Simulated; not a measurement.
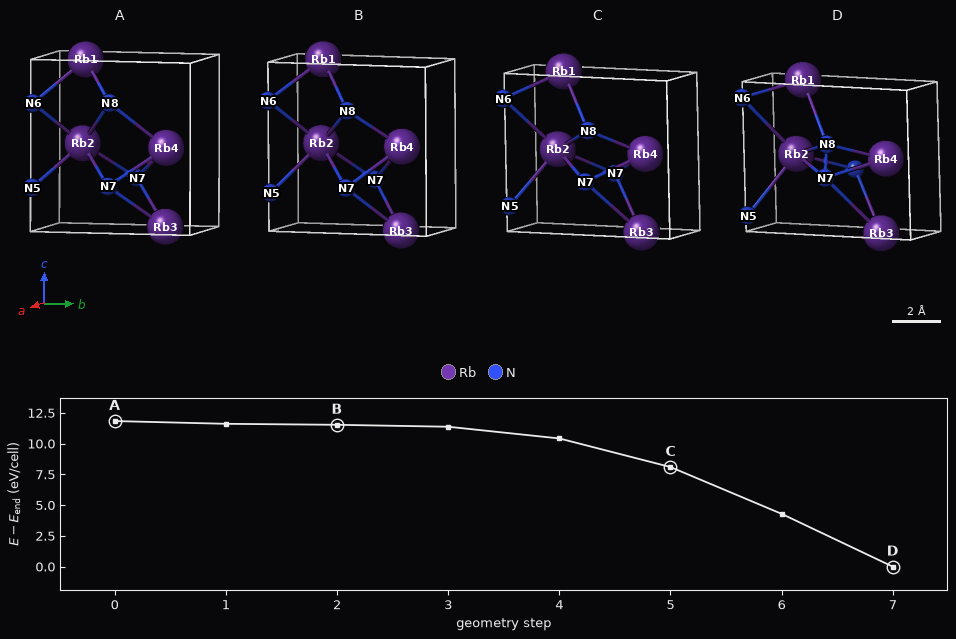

Frames of a relaxation of solid RbN (a generated structure, set up in P1) (coarse preliminary run), marked on the history of the run. The picture is a ball-and-stick view of the cell of the calculation, seen slightly off an axis.

All numbers below come from DFT PBE, scalar-relativistic, plane waves, PAW.

Input
```yaml
crystal:
  lattice:
    - [2.5531212912, -2.5472158148, -0.0155669096]
    - [5.0226855988, 5.0109407945, 0.0529754805]
    - [0.0155038876, 0.059656121, 7.2414958112]
  atoms:
    - { symbol: Rb, position: [0.5580551246, 0.2627820251, 0.9829439589] }
    - { symbol: Rb, position: [0.4891691501, 0.2336078075, 0.4916450212] }
    - { symbol: Rb, position: [0.5167842122, 0.7575112263, 0.0199816394] }
    - { symbol: Rb, position: [0.4919159817, 0.757895705, 0.4768338355] }
    - { symbol: "N", position: [-0.0161667681, 0.0065260012, 0.255149429] }
    - { symbol: "N", position: [-0.0118730787, 0.0102029705, 0.7449434745] }
    - { symbol: "N", position: [0.0019687238, 0.4839861116, 0.2729267456] }
    - { symbol: "N", position: [-0.0298533456, 0.4874881528, 0.755575896] }
basis:
  ecutwfc: 420
kpoints:
  mp_grid: { grid: [6, 4, 4] }
hamiltonian:
  xc: pbe
scf:
  occupations: { method: gaussian, width: 0.2 }
  lower_state_search: "off"
output:
  forces: true
  stress: true
  eigenvalues: true
relax:
  adjacent_minimum: "off"
  f_tol: 0.025
  max_steps: 60
  cell: { stress_tol: 0.25 }
```

Command:
```bash
dft run input.yaml --threads 1 --pin off --max-ram 2048MiB --backend cpu --events-out ev --progress --plain --runs-dir out
```

Q: Describe the path.

A: The run was cut off at its time limit before the relaxation converged, so the last structure is only a point on the way. The atom that moves furthest relative to the cell is N6 (0.95 Å roughly along +c). By element the largest moves are N 0.95 Å, Rb 0.27 Å. The volume changes by −6.8 %, with a 3.607 → 3.752 Å (+4.0 %), b 7.095 → 7.316 Å (+3.1 %), c 7.242 → 6.295 Å (−13.1 %), α 89.2° → 92.4°, β 90.5° → 89.9°, γ 89.9° → 90.0°. Among the contacts that change: N5–N6 3.695 → 1.345 Å, N7–N8 3.499 → 1.413 Å, Rb1–N8 2.727 → 3.559 Å, Rb3–Rb4 3.934 → 3.169 Å. New near contacts form: N5–N6 (3.69 → 1.34 Å), N7–N8 (3.50 → 1.41 Å). Among the angles between lasting bonds that change: Rb1–N5–Rb3 106.8° → 152.4°, Rb1–N5–Rb3 109.4° → 152.3°, Rb2–N5–Rb3 177.6° → 146.3°. The space group stays P1 (No. 1). The energy falls by 11.843 eV per cell of the calculation in 7 geometry steps. The largest force component goes from 0.64 to 4.6 eV/Å. The pressure goes from 0.06 to −1.11 GPa. From step 0 to 2: Rb1 moves most (0.28 Å), volume −2.5 %, energy −0.305 eV per cell of the calculation. From step 2 to 5: N atoms move most (0.45 Å), volume −0.9 %, energy −3.434 eV per cell of the calculation. From step 5 to 7: N atoms move most (0.34 Å), volume −3.5 %, energy −8.104 eV per cell of the calculation.

```json
{"step": "0", "E − E(0), meV/atom": "0.00", "largest force component, eV/Å": "0.6377", "pressure, GPa": "0.06", "volume, Å³/atom": "23.160"}
{"step": "1", "E − E(0), meV/atom": "-28.07", "largest force component, eV/Å": "0.1375", "pressure, GPa": "-0.15", "volume, Å³/atom": "22.899"}
{"step": "2", "E − E(0), meV/atom": "-38.15", "largest force component, eV/Å": "0.1888", "pressure, GPa": "0.02", "volume, Å³/atom": "22.585"}
{"step": "3", "E − E(0), meV/atom": "-57.85", "largest force component, eV/Å": "0.4700", "pressure, GPa": "-0.29", "volume, Å³/atom": "22.658"}
{"step": "4", "E − E(0), meV/atom": "-176.78", "largest force component, eV/Å": "1.7471", "pressure, GPa": "-1.21", "volume, Å³/atom": "22.601"}
{"step": "5", "E − E(0), meV/atom": "-467.43", "largest force component, eV/Å": "3.7960", "pressure, GPa": "-2.64", "volume, Å³/atom": "22.374"}
{"step": "6", "E − E(0), meV/atom": "-943.39", "largest force component, eV/Å": "5.8749", "pressure, GPa": "-3.83", "volume, Å³/atom": "22.059"}
{"step": "7", "E − E(0), meV/atom": "-1480.38", "largest force component, eV/Å": "4.6276", "pressure, GPa": "-1.11", "volume, Å³/atom": "21.582"}
```

Timing: the PBE cell relaxation behind this (8 atoms in its input) was stopped at its time limit after 5.1 min of wall time on one thread of Arm Neoverse V2, with a peak memory of 0.55 GiB. The host was shared with other jobs. The program was a development build.
